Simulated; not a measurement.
**GaP: density, localisation and related maps**

Input

```
crystal:
  lattice:
    - [0.0, 2.7799072732, 2.6790345664]
    - [2.7799072732, 0.0, 2.6790345664]
    - [2.7799072732, 2.7799072732, 0.0]
  atoms:
    - { symbol: Ga, position: [0.0, 0.0, 0.0] }
    - { symbol: P, position: [0.25, 0.25, 0.25] }
kpoints:
  mp_grid: { grid: [8, 8, 8] }
  band_path:
    path:
      - [0.0, 0.0, 0.0]
      - [-0.5, -0.5, 0.0]
      - [-0.375, -0.375, 0.25]
      - [-0.375, 0.0, 0.375]
      - [0.0, 0.0, 0.5]
      - [-0.5, -0.25, 0.25]
      - [0.416667, 0.416667, 0.0]
    npoints: 1
hamiltonian:
  xc: r2scan
scf:
  occupations: { method: fixed }
  n_extra_bands: 4
output:
  forces: true
  stress: true
  eigenvalues: true
  write_density: true
  write_potential: true
  elf: true
  volumetric_format: npy
```

Run with:

```sh
dft run input.yaml --threads 2 --pin off --max-ram 20275MiB --backend cpu --events-out ev --progress --plain --runs-dir out
```

Below, planes, directions and counts refer to the conventional cell (a = 3.93 Å, b = 3.93 Å, c = 5.36 Å, α = 90.00°, β = 90.00°, γ = 90.00°).

Space group I-4m2; started from the zincblende prototype, which need not be the ambient phase; changed on purpose from its base cell (epitaxial xy strain +2.0%).

Theory: DFT, r2SCAN, plane waves, PAW.

In a PAW calculation such maps are meaningful between the atoms, not at the nuclei.

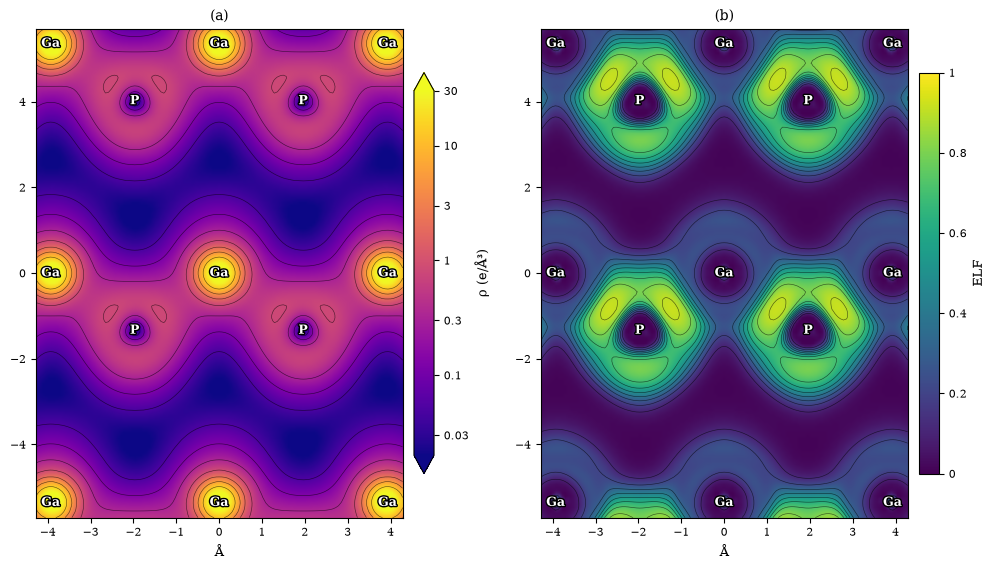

Figure 1. (a) valence pseudo-density; (b) electron localisation function on the (010) plane of the conventional cell.

### Describe what can be read from this map.

- The section cuts through Ga and P sites.
- Ga–P (2.38 Å): the density is about 0.54 e/Å³ at the midpoint; the ELF peaks at about 0.90 in the valence shell of P, 0.9 Å from its nucleus, and is about 0.80 at the midpoint.
- Between the atoms the lowest density in this plane is 0.02 e/Å³.

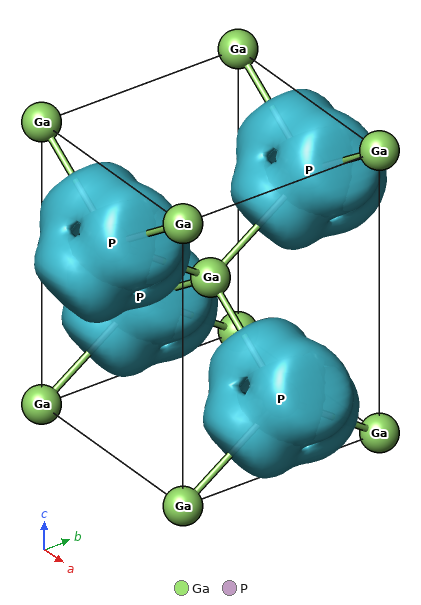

Figure 2. Isosurface of the electron localisation function at 0.7 (cyan), seen at an oblique angle. Core shells and regions of very low density are left out. Sticks mark near contacts.

### What do the ELF domains correspond to?

The ELF exceeds this value in two regions on P in which the atom's valence shell and bonds are merged, counted in one cell of 4 atoms. Any copies at cell faces, edges or corners count once.

### Does the calculation make it a metal, or give it a gap?

It is gapped, with a Kohn–Sham gap of 1.5 eV on the k-point mesh (the band edges may lie off the mesh, which would make the gap smaller).

The r2SCAN single point behind this (2 atoms in its input) took 3.4 s (wall time) on 2 threads of AMD EPYC 7R13 (Zen 3), with a peak memory of 0.5 GiB. The host was shared, so the time is rough. The program was a development build.
